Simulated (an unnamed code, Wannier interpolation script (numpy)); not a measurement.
**1T ReFCl monolayer: anomalous Hall and Nernst conductivities from Wannier functions**

Aim: the intrinsic anomalous Hall and Nernst conductivities of 1T ReFCl monolayer, and how far they are converged.

Method: PBE, plane waves, spinors with spin–orbit coupling; Wannier interpolation on the unnamed code's states.

### Step 1. Set-up

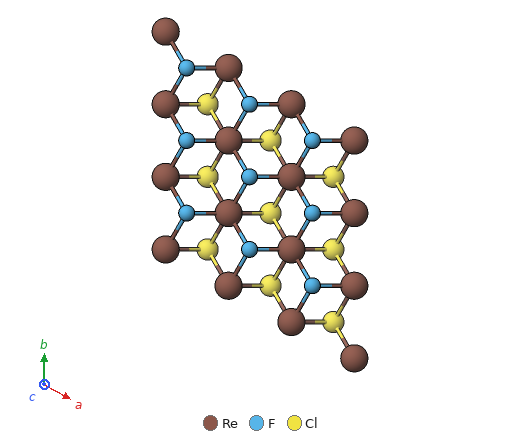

Start, viewed from above; rhenium brown, fluorine blue, chlorine yellow. 3×3×1 cells are drawn. Some periodic images of atoms are drawn too.

The cell holds 3 atoms: 1 Re, 1 F and 1 Cl. Cell: a = 3.162 Å, b = 3.162 Å, c = 15.580 Å, α = 90.0°, β = 90.0°, γ = 120.0°. own sheet built from covalent radii, 13 A of vacuum; start for a relaxation. Vacuum lies along c.

As a file:

```cif
data_structure
_symmetry_space_group_name_H-M 'P 1'
_symmetry_Int_Tables_number 1
_cell_length_a 3.1625
_cell_length_b 3.1625
_cell_length_c 15.5800
_cell_angle_alpha 90.000
_cell_angle_beta 90.000
_cell_angle_gamma 120.000
_cell_volume 134.94
loop_
_atom_site_label
_atom_site_type_symbol
_atom_site_fract_x
_atom_site_fract_y
_atom_site_fract_z
_atom_site_occupancy
Re1 Re 0.00000 0.00000 0.51650 1
F2 F 0.33333 0.66667 0.57467 1
Cl3 Cl 0.66667 0.33333 0.40883 1
```

 

### Step 2. Coarse relaxation

The built sheet is only a guess, so atoms and in-plane cell are relaxed first, cheaply: no spin–orbit coupling and a coarse mesh. The height of the cell is held.

Input file input.yaml:

```yaml
crystal:
  lattice:
    - [3.16246, 0.0, 0.0]
    - [-1.58123, 2.738771, 0.0]
    - [0.0, 0.0, 15.58]
  atoms:
    - { symbol: Re, position: [0.0, 0.0, 0.51649815], spin: 2.0 }
    - { symbol: F, position: [0.33333333, 0.66666667, 0.57466807] }
    - { symbol: Cl, position: [0.66666667, 0.33333333, 0.40883379] }
magnetization:
  spin_polarized: true
kpoints:
  mp_grid: { grid: [6, 6, 1] }
scf:
  occupations: { method: fermi_dirac, width: 0.05 }
  max_iter: 100
hamiltonian:
  xc: pbe
relax:
  adjacent_minimum: "off"
  f_tol: 0.05
  max_steps: 40
  cell: { fix: [c, alpha, beta] }
```

Started as:

```console
$ dft run input.yaml --threads 4 --pin off --max-ram 10240MiB --backend cpu --events-out ev --progress --plain --runs-dir out
```

Numbers of over 12 decimals in the logs are rounded to 6 here.

The log of the run:

```text
Engine: dft, aarch64-unknown-linux-gnu
Pseudopotentials: kind: paw
Pseudopotential: Re, paw, valence charge 15, recommended cutoff 420 eV (normal), Re.paw
Pseudopotential: F, paw, valence charge 7, recommended cutoff 420 eV (normal), F.paw
Pseudopotential: Cl, paw, valence charge 7, recommended cutoff 420 eV (normal), Cl.paw
Functional definition: PBE
[...]
cell:  # Å, volume = 116.9644 Å³
    - [2.944272, -8.074602412540704e-18, 0]
    - [-1.472136, 2.549814, 0]
    - [0, 0, 15.58]
  atoms:
    - { symbol: Re, position: [-5.808458458473866e-18, 0, 0.505879] }
    - { symbol: F, position: [0.333333, 0.666667, 0.603065] }
    - { symbol: Cl, position: [0.666667, 0.333333, 0.391056] }
[key lines of the parts left out:]
SCF converged after 7 iterations
Magnetization: 0.7745 μB (14.8872 up, 14.1128 down)
Free energy (F): -12753.429866 eV
Fermi energy:    2.281133 eV
P = ⅓ Tr σ = -0.0030 GPa (-0.030 kbar)
```

Elapsed: 14 s, on 4 threads of Arm Neoverse V2, shared host; peak memory 0.57 GiB; 46 s of CPU time.

Relaxation path:

```csv
step,energy less that of the first step (eV),largest force component (eV/Å),pressure (GPa),volume (Å³)
1,0.0000,4.3496,4.53,134.94
2,-0.8423,1.6200,-0.05,132.86
3,-1.0917,0.3465,0.70,120.01
4,-1.1008,0.1750,0.13,119.67
5,-1.1072,0.0697,-0.20,118.10
6,-1.1082,0.0387,-0.09,117.44
7,-1.1084,0.0036,0.03,117.40
8*,-1.1031,0.0036,-0.06,117.40
9,-1.1035,0.0036,0.00,116.96
10*,-1.1031,0.0036,0.00,116.96
```

Relaxation steps marked * repeat the geometry before them on a plane-wave basis chosen anew for their cell, so energy and pressure can jump there.

The run keeps the 6 symmetry operations that it works with, so distortions that break them were not tested.

```csv
cell as run,before,after,change
a (Å),3.162,2.944,-6.9 %
b (Å),3.162,2.944,-6.9 %
```

The atoms that moved most (Å, along periodic axes as changes of fractional coordinates times the final cell, across vacuum about the mean position):

| atom | dx | dy | dz | length |
| --- | --- | --- | --- | --- |
| F2 | 0.000 | 0.000 | 0.442 | 0.442 |
| Cl3 | 0.000 | 0.000 | -0.277 | 0.277 |
| Re1 | 0.000 | 0.000 | -0.165 | 0.165 |

The relaxed structure:

```cif
data_structure
_symmetry_space_group_name_H-M 'P 1'
_symmetry_Int_Tables_number 1
_cell_length_a 2.9443
_cell_length_b 2.9443
_cell_length_c 15.5800
_cell_angle_alpha 90.000
_cell_angle_beta 90.000
_cell_angle_gamma 120.000
_cell_volume 116.96
loop_
_atom_site_label
_atom_site_type_symbol
_atom_site_fract_x
_atom_site_fract_y
_atom_site_fract_z
_atom_site_occupancy
Re1 Re 0.00000 0.00000 0.50588 1
F2 F 0.33333 0.66667 0.60307 1
Cl3 Cl 0.66667 0.33333 0.39106 1
```

### Step 3. Relaxation

A finer mesh and a tighter force limit carry the relaxation on; a new start also renews the basis for the changed cell.

input.yaml, the sections that differ from step 2:

```yaml
crystal:
  lattice:
    - [2.9442715156, 0.0, 0.0]
    - [-1.4721357578, 2.5498139281, 0.0]
    - [0.0, 0.0, 15.58]
  atoms:
    - { symbol: Re, position: [0.0, 0.0, 0.5058785473], spin: 2.0 }
    - { symbol: F, position: [0.3333333333, 0.6666666667, 0.6030650682] }
    - { symbol: Cl, position: [0.6666666667, 0.3333333333, 0.3910563946] }
kpoints:
  mp_grid: { grid: [9, 9, 1] }
relax:
  adjacent_minimum: "off"
  f_tol: 0.01
  max_steps: 60
  cell: { fix: [c, alpha, beta] }
# magnetization, scf, hamiltonian: as in step 2
```

The log of the run:

```text
[...]
Crystal: 3 atoms, lattice volume = 116.964 Å³
Basis set: ecut = 420 eV, 2237 PW (Γ), exchange–correlation on 40×40×216 points (8 copies of the dense FFT grid, shifted against one another)
Bands: 20, of which v1, the nominal top of the filled ones, is band 15 counted from 1 (14 counted from 0)
Symmetry: 6 space group operations
[...]
P = ⅓ Tr σ = 0.0259 GPa (0.259 kbar)
--- Relaxed structure (2 steps of the walk, 2 accepted, 1 SCFs on fresh bases) ---
[...]
cell:  # Å, volume = 116.5904 Å³
    - [2.939560, 0.0, 0]
    - [-1.469780, 2.545734, 0]
    - [0, 0, 15.58]
  atoms:
    - { symbol: Re, position: [0, 0, 0.505815] }
    - { symbol: F, position: [0.333333, 0.666667, 0.603383] }
    - { symbol: Cl, position: [0.666667, 0.333333, 0.390802] }
[key lines of the parts left out:]
SCF converged after 6 iterations
Magnetization: 0.8240 μB (14.9120 up, 14.0880 down)
Free energy (F): -12753.443726 eV
Fermi energy:    2.266495 eV
```

Elapsed: 5.1 s, on 4 threads; peak memory 0.57 GiB.

Step by step:

```
step  energy less that of the first step (eV)  largest force component (eV/Å)  pressure (GPa)  volume (Å³)
   1                                   0.0000                          0.0331           -0.02       116.96
   2                                  -0.0005                          0.0086            0.03       116.59
  3*                                  -0.0003                          0.0085            0.03       116.59
```

Relaxation steps marked * repeat the geometry before them on a plane-wave basis chosen anew for their cell, so energy and pressure can jump there.

The run keeps the 6 symmetry operations that it works with, so distortions that break them were not tested.

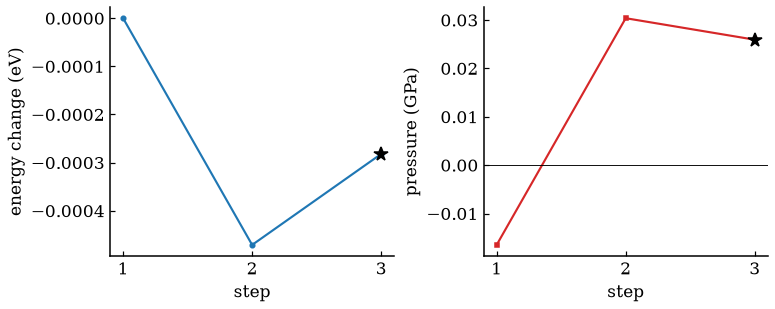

Energy and pressure along the relaxation. Stars mark steps on a basis chosen anew.

```
cell as run  before  after  change
      a (Å)   2.944  2.940  -0.2 %
      b (Å)   2.944  2.940  -0.2 %
```

Final coordinates:

```
Re F Cl
1.0
     2.93956    0.00000    0.00000
    -1.46978    2.54573    0.00000
     0.00000    0.00000   15.58000
Re F Cl
1 1 1
Direct
  0.00000 0.00000 0.50582
  0.33333 0.66667 0.60338
  0.66667 0.33333 0.39080
```

The relaxations use PAW potentials, the runs below norm-conserving ones.

### Step 4. Self-consistent run

Without spin–orbit coupling the anomalous Hall conductivity of a collinear magnet vanishes, so the run uses two-component states. It also sets the energy scale for the windows of the Wannier step. With the coupling on, the direction of the moments lowers the symmetry and decides which components may be finite. A path through the zone is solved too, as a test for the model.

Starting order: parallel moments, majority spin along (0.00, 0.00, 1.00).

Input file input.yaml:

```yaml
crystal:
  lattice:
    - [2.9395603362, 0.0, 0.0]
    - [-1.4697801681, 2.5457339271, 0.0]
    - [0.0, 0.0, 15.58]
  atoms:
    - { symbol: Re, position: [0.0, 0.0, 0.5058151333], spin: 2.0, spin_axis: [0.0, 0.0, 1.0] }
    - { symbol: F, position: [0.3333333333, 0.6666666667, 0.6033826759] }
    - { symbol: Cl, position: [0.6666666667, 0.3333333333, 0.3908022009] }
kpoints:
  mp_grid: { grid: [8, 8, 1] }
  band_path:
    path:
      - [0.0, 0.0, 0.0]
      - [0.5, 0.0, 0.0]
      - [0.3333333333, 0.3333333333, 0.0]
      - [0.0, 0.0, 0.0]
    npoints: 15
scf:
  occupations: { method: fermi_dirac, width: 0.05 }
  n_extra_bands: 9
  max_iter: 120
hamiltonian:
  xc: pbe
  pseudopotentials: { kind: nc_fr }
magnetization:
  noncollinear: true
  spin_orbit: true
basis:
  ecutwfc: 910.0
output:
  write_bands: true
  eigenvalues: true
checkpoint:
  write: ck
```

The log of the run:

```text
Warning: basis.ecutwfc = 910 eV is below the records' recommended 1142.878222 eV, and the density's cutoff is lower with it unless basis.ecutrho_ratio is high enough to keep the records' density cutoff: compare with a run at a higher cutoff
[...]
Crystal: 3 atoms, lattice volume = 116.590 Å³
Basis set: ecut = 910 eV, 7283 PW (Γ)
Bands: 38, of which v1, the nominal top of the filled ones, is band 29 counted from 1 (28 counted from 0)
Symmetry: 3 space group operations + 3 with time reversal
[...]
k-points: 15 of 64 (time reversal used)
Projection manifold: j_resolved (fully-relativistic pseudo-atomic orbitals)
[...]
Starting moments: Σ|m| = 2 μB on 1 of 3 sites
[...]
SCF iter   1: F=—  HF=-3481.692492 eV  |F-HF|=—  |Δ(HF+E_count)|=         —  Δρ=5.62e-2  dr2=3.14e0  dr2_m=8.46e-1  ethr=3.10e-3  |M|=8.89e-1 ∫|m|=9.19e-1 μB  |m|>n=1.5e-1 m-floor=1.5e-1 τ_xc=0.0e0 mc-row=1.5e-1  β_m=0.30  ⟨swp⟩=16.3  Hψ=4508  notcnv=0  defer=2
[...]
SCF iter   8: F=—  HF=-3481.308650 eV  |F-HF|=—  |Δ(HF+E_count)|=   5.02e-3  Δρ=8.20e-3  dr2=8.22e-5  dr2_m=1.80e-2  ethr=8.31e-7  |M|=5.75e-1 ∫|m|=5.97e-1 μB  |m|>n=4.3e-2 m-floor=7.6e-2 τ_xc=5.1e-3 mc-row=7.6e-2 uncertified=20441  β_m=0.30  ⟨swp⟩=2.8  Hψ=1135  notcnv=0  defer=12
[...]
spin-set hold released at iteration 8 (site moments contracting): the magnetisation degrees of freedom join the quasi-Newton model from the next iteration; the mixer history was flushed
SCF iter   9: F=—  HF=-3481.312089 eV  |F-HF|=—  |Δ(HF+E_count)|=   3.44e-3  Δρ=6.48e-3  dr2=1.14e-4  dr2_m=1.12e-2  ethr=2.84e-7  |M|=5.52e-1 ∫|m|=5.73e-1 μB  |m|>n=5.8e-2 m-floor=5.9e-2 τ_xc=4.6e-3 mc-row=5.9e-2 uncertified=20488  β_m=0.62  ⟨swp⟩=3.5  Hψ=1242  notcnv=0  defer=12
[...]
SCF iter  24: F=-3481.320234 eV  HF=-3481.320234 eV  |F-HF|=3.18e-11  |Δ(HF+E_count)|=  7.34e-10  Δρ=3.22e-7  dr2=9.38e-11  dr2_m=4.64e-11  ethr=1.90e-12  |M|=3.34e-1 ∫|m|=3.46e-1 μB  |m|>n=6.3e-3 m-floor=6.3e-3 τ_xc=1.1e-3 mc-row=6.3e-3 uncertified=32  ⟨swp⟩=3.7  Hψ=1594  notcnv=0
SCF 1 converged in 24 iterations: F = -3481.320234 eV  dr2 = 9.38e-11
NSCF: frozen V_eff on 46 k-points
SCF converged after 24 iterations
Magnetization: |M| = 0.3341 μB,  M = (+0.0000, -0.0000, +0.3341) μB
Absolute magnetization: 0.3456 μB (∫|m|)
  site 0: m = (+0.0000, +0.0000, +0.2045) μB, |m| = 0.2045 μB  (R = 0.94 Å)
  site 1: m = (+0.0000, +0.0000, +0.0226) μB, |m| = 0.0226 μB  (R = 0.94 Å)
  site 2: m = (+0.0000, -0.0000, +0.0185) μB, |m| = 0.0185 μB  (R = 1.02 Å)
Free energy (F): -3481.320234 eV
[...]
Internal energy: -3481.293137 eV  (E = F + TS)
E sigma→0 (E₀):  -3481.306685 eV
Entropy (-TS):   -0.027097 eV (-9.032 meV/atom)
Fermi energy:    2.357148 eV
[...]
--- Band table (eV; the first three rows and the last of 15) ---
  k-point 0: bands = [... 25 lower, -1.4728, 0.3947, 0.5168, 0.7764, 0.9213, 2.5080, 2.6773, 2.8218, ... 5 higher]
  k-point 1: bands = [... 25 lower, -1.2250, 0.1973, 0.3198, 0.9419, 1.0990, 2.3301, 2.5840, 2.8075, ... 5 higher]
  k-point 2: bands = [... 25 lower, -1.2361, 0.4267, 0.5364, 1.7616, 1.9147, 2.3471, 2.5537, 2.9924, ... 5 higher]
  k-point 14: bands = [... 25 lower, -0.1400, 1.1438, 1.2994, 2.1977, 2.4043, 2.7833, 3.0398, 3.7914, ... 5 higher]
```

It took 55 s on 4 threads; peak memory 1.5 GiB; 3.6 min of CPU time.

In the SCF lines HF is the Harris–Foulkes energy and dr2 the Hartree energy of the density residual, in eV; the loop may stop once dr2 is under the threshold and the program's other checks hold. Hψ counts applications of the Hamiltonian.

Read from the output:

```yaml
fermi_energy: 2.357 eV
magnetization: 0.3341 μB
```

Spin moment about the atom, smooth weight 0.5 Å wide by atom:

```
atom  x (μB)  y (μB)  z (μB)   size
 Re1   0.000   0.000   0.212  0.212
  F2   0.000   0.000   0.045  0.045
 Cl3   0.000   0.000   0.031  0.031
```

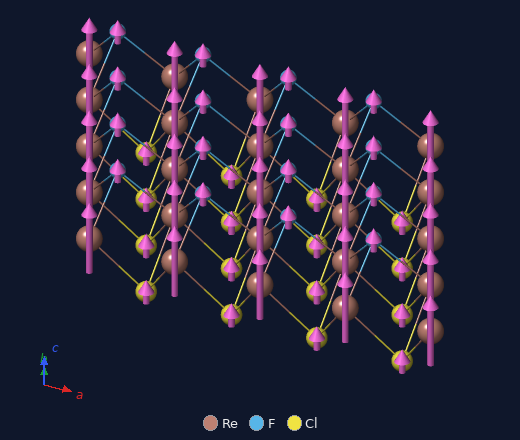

Spin moment about the atom, smooth weight 0.5 Å wide as arrows, the longest 0.212 μB. Each arrow also spans its atom, so small moments look longer than they are. 4×4×1 cells are drawn. Some periodic images of atoms are drawn too.

The largest moment ends at 0.21 μB, far under the largest typed one.

The cutoff lies under the one recommended for these potentials, to save time; total energies need not be converged at it.

### Step 5. Topological invariants

The run restarts from the converged density, follows the filled states over planes of the zone, and reads parities where the symmetry of the state allows it.

input.yaml, the sections that differ from step 4:

```yaml
kpoints:
  mp_grid: { grid: [8, 8, 1] }
checkpoint:
  read: ck
output:
  topological_invariants: true
# crystal, scf, hamiltonian, magnetization, basis: as in step 4
```

The log of the run:

```text
[...]
Crystal: 3 atoms, lattice volume = 116.590 Å³
Basis set: ecut = 910 eV, 7283 PW (Γ)
Bands: 38, of which v1, the nominal top of the filled ones, is band 29 counted from 1 (28 counted from 0)
Symmetry: 3 space group operations + 3 with time reversal
[...]
k-points: 15 of 64 (time reversal used)
[...]
smallest direct gap kept (no minimum is searched for): 0.0043 eV, known to 9.6e-4 eV, at k = (0.3147, 0.8425, 0.0000) in reciprocal vectors
  plane       C
  k3 = 0      –   in a cell that reaches it, or an image of one, bands 29 and 30 are not found separated: smallest gap kept 0.0043 eV, known to 9.6e-4 eV, at k = (0.3147, 0.8425, 0.0000) in reciprocal vectors
[key lines of the parts left out:]
Converged-ψ floor refinement (derivative, response, wavefunction or occupation consumer): ⟨swp⟩=8.8  Hψ=2721  notcnv=0
SCF converged after 3 iterations
Magnetization: |M| = 0.3341 μB,  M = (+0.0000, +0.0000, +0.3341) μB
Free energy (F): -3481.320234 eV
Fermi energy:    2.357140 eV
```

Elapsed: 57 s, on 4 threads; peak memory 5.7 GiB; 3.6 min of CPU time.

Planes of the zone:

```csv
normal,place,result
b3,centre,bands touch or are unresolved
```

The lowest 29 bands and the next ones touch, or come too close for this mesh to tell, so no index of the whole zone is read.

### Step 6. Wannier functions

Hall sums need up to millions of k-points, far too many to solve directly. Wannier functions carry the Hamiltonian from a coarse mesh to any point. States in the frozen window are kept exactly on the mesh, and the wide outer window gives the s and p orbitals states to project on.

Trial orbitals: Re 6s, Re 5d, F 2s, F 2p, Cl 3s and Cl 3p (28 spinor functions). The windows are counted from the Fermi energy of the run before: outer to 10.0 eV above it, frozen to 0.6 eV.

input.yaml, the sections that differ from step 5:

```yaml
checkpoint:
  read: ck
  post_process_only: true
output:
  wannier:
    kmesh: [5, 5, 1]
    projections:
      - { species: Re, l: s, shell: 6 }
      - { species: Re, l: d, shell: 5 }
      - { species: F, l: s, shell: 2 }
      - { species: F, l: p, shell: 2 }
      - { species: Cl, l: s, shell: 3 }
      - { species: Cl, l: p, shell: 3 }
    seedname: w
    disentanglement:
      window: [-23.26, 12.36]
      frozen_window: [-23.26, 3.0]
      conv_tol: 1.0e-07
      mix: 0.5
    minimise: true
    conv_tol: 1.0e-05
    max_iter: 1500
    write_tb: true
    ahc: { kmesh: [20, 20, 1], sigma_tolerance_s_per_cm: 50.0 }
# crystal, kpoints, scf, hamiltonian, magnetization, basis: as in step 5
```

The log of the run:

```text
[...]
Crystal: 3 atoms, lattice volume = 116.590 Å³
Basis set: ecut = 910 eV, 7283 PW (Γ)
Bands: 38, of which v1, the nominal top of the filled ones, is band 29 counted from 1 (28 counted from 0)
Symmetry: 3 space group operations + 3 with time reversal
[...]
k-points: 15 of 64 (time reversal used)
Projection manifold: j_resolved (fully-relativistic pseudo-atomic orbitals)
[...]
SCF 1: post-processed at a frozen density
[...]
WARN: eigensolver did not converge (k=0): 2 band(s) unlocked after 20 sweeps at ethr=2.15e-12 eV (storage-precision floor; scheduled 1.00e-12 eV) (lowest unlocked band 36, counted from 0; max residual 2.12e-3 eV among the unlocked bands, 2.12e-3 eV over every band; other slots of this pass that fall short are told together in one closing line; warning suppressed until the next SCF loop or pass starts)
WARN: eigensolver did not converge in 9 slots of this pass, the one above among them; of largest residual over every band (k=1): 2 band(s) unlocked (lowest unlocked band 36, counted from 0; max residual 6.16e-3 eV among the unlocked bands, 6.16e-3 eV over every band); of lowest unlocked band (k=0): band 36
the Wannier pass solved 9 of the 25 points of its mesh, and has the states at the others by symmetry: states obtained by the crystal's operations at points that were solved too leave a residual of 3.14e-13 eV (read by the count's bands and the next), within 1.11e-5 eV
[...]
post-processed at a frozen density (a non-self-consistent diagonalisation pass)
Frozen density: held to its close (this run's Kohn–Sham map moves it by 1.007 times the closing residual that it is held to, a close tighter than 2.5e-8 e/Å³ being held as that figure; up to 4 times is held)
Magnetization: |M| = 0.3341 μB,  M = (+0.0000, -0.0000, +0.3341) μB
Absolute magnetization: 0.3456 μB (∫|m|)
  site 0: m = (+0.0000, +0.0000, +0.2045) μB, |m| = 0.2045 μB  (R = 0.94 Å)
  site 1: m = (+0.0000, +0.0000, +0.0226) μB, |m| = 0.0226 μB  (R = 0.94 Å)
  site 2: m = (+0.0000, -0.0000, +0.0185) μB, |m| = 0.0185 μB  (R = 1.02 Å)
Free energy (F): -3481.320234 eV
[...]
Internal energy: -3481.293137 eV  (E = F + TS)
E sigma→0 (E₀):  -3481.306685 eV
Entropy (-TS):   -0.027097 eV (-9.032 meV/atom)
Fermi energy:    2.357148 eV
[...]
--- Band table (eV; the first three rows and the last of 15) ---
  k-point 0: bands = [... 25 lower, -1.4728, 0.3947, 0.5168, 0.7764, 0.9213, 2.5080, 2.6773, 2.8218, ... 5 higher]
  k-point 1: bands = [... 25 lower, -1.2250, 0.1973, 0.3198, 0.9419, 1.0990, 2.3301, 2.5840, 2.8075, ... 5 higher]
  k-point 2: bands = [... 25 lower, -1.2361, 0.4267, 0.5364, 1.7616, 1.9147, 2.3471, 2.5537, 2.9924, ... 5 higher]
  k-point 14: bands = [... 25 lower, -0.1400, 1.1438, 1.2994, 2.1977, 2.4043, 2.7833, 3.0398, 3.7914, ... 5 higher]
Wannier search: line search 1 of at most 1500: gauge-dependent spread (as the search counts it) 25.4428036 Å², largest recent change 1.0e1 Å² and fall left 4.9e0 Å² against conv_tol 1.0e-5 Å², 0 stops escaped
WARN: <dir> 238 periodic images of 234 elements of H(R) lie 4.88e-4 to 1.95e-3 Å beyond their element's nearest image, near the 9.77e-4 Å window within which an element is shared among its images; whether they share it moves the interpolated H(k) by 1.0e-1 eV (Frobenius norm, root mean square over the Brillouin zone); at the model's own mesh points H(k) does not change
```

Elapsed: 43 s, on 4 threads; peak memory 1.2 GiB.

Numbers from this step:

```yaml
gauge_invariant_spread: 23.21 Å²
total_spread: 28.90 Å²
line_searches_of_the_spread: 91
subspace_iterations: 116
mean_miss_of_frozen_states_between_mesh_points: 0.003247 eV
```

w.ahc.toml

```text
mesh = [20, 20, 1]
sigma_tolerance_s_per_cm = 50.0
# the errors of sigma are of its sum over the zone: they say nothing of the Wannier model that is summed
dis_n_iter = 116
dis_converged = true
minimise_n_iter = 91
minimise_converged = true
minimise_end = "settled"
b_vectors_match_mmn = true
fermi_source = "both-meshes"

[[fermi]]
fermi_ev = 2.3525
sigma_source = "wannier-interpolation"
sigma_s_per_cm = [-0.4445, -1.2450, 254.1877]

[fermi.scan]
fermi_ev = 2.3525
bz_sum = "stratified"
sigma_s_per_cm = [-0.4445, -1.2450, 254.1877]
sigma_error_s_per_cm = [0.3093, 0.3031, 6.2715]
stratified_sigma_s_per_cm = [-0.4445, -1.2450, 254.1877]
stratified_standard_error_s_per_cm = [0.3093, 0.3031, 6.2715]
near_crossing_error_s_per_cm = 7.8537
filled_states_min_max = [19, 23]
cells_refined = 0

[fermi.scan.terms_ang2]
omega_bar = [-0.0024, 0.0038, 0.0306]
d_a = [0.0045, 0.0020, 0.0031]
d_d = [0.0000, 0.0000, -1.2512]
```

The run warns that some states missed the solver's threshold; the test on the path below shows whether that reached the model.

[end of part 1 of 2]

[Logs and program files are shortened in this print: banners, set-up blocks, solver, clock and traceback lines can be left out without a mark of their own.]

[Logs are printed without paths, hosts, clocks, repeated set-up lines and the standing remarks that a program may print on its own settings, such as how far it seeks lower states.]

[Hosts, paths, dates, database ids (printed as entryN), source tags and the programs' standing remarks are cut or masked in the printed files.]

[Where a cell is said to come from a database of computed structures, the database is the Materials Project.]

[Lattice constants of own cells that a recipe calls measured were typed without a cited source.]
